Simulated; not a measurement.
# Layer-resolved density of states of La/Ir(110)

The density of states of La/Ir(110), projected onto the atoms of each layer (PBE, 4 × 6 k-points in the plane). Symbols along the top name the layers, the dashed line is the Fermi level. The brightest or darkest 1 % of values share one colour.

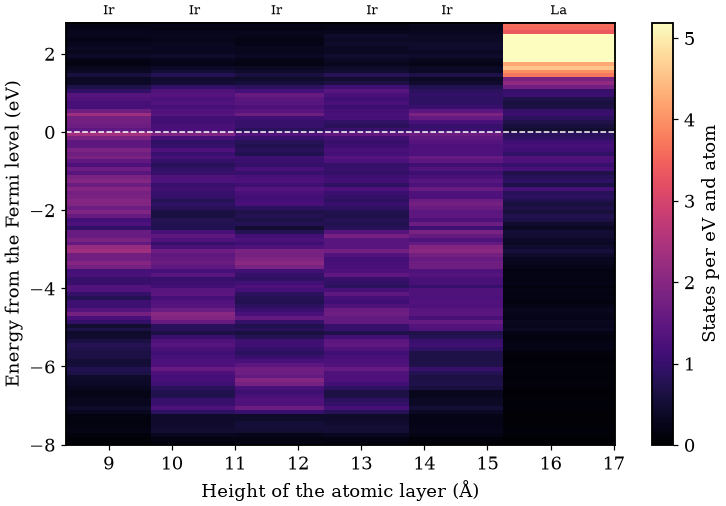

Within 1 eV of the Fermi level the Ir layer at 9.0 Å has the most states, 1.63 per eV and atom, and the La layer at 16.1 Å (one atom a cell, where full layers have four) the fewest, 0.92. There is one La atom to 41.7 Å² of surface. La sits on the upper face alone. The lower face is bare. Only some of the empty bands were computed, so the map stops below the last of them and may lack states near its top. Spin–orbit coupling is left out.

Cost of the run (relaxation of atoms and DOS, PBE, LaIr20, 21 atoms, k-mesh 4×6×1, cutoff 420 eV): 20 min of wall time on 4 threads of Intel Xeon Platinum 8175M at 2.50GHz (Skylake/Cascade Lake), shared host.
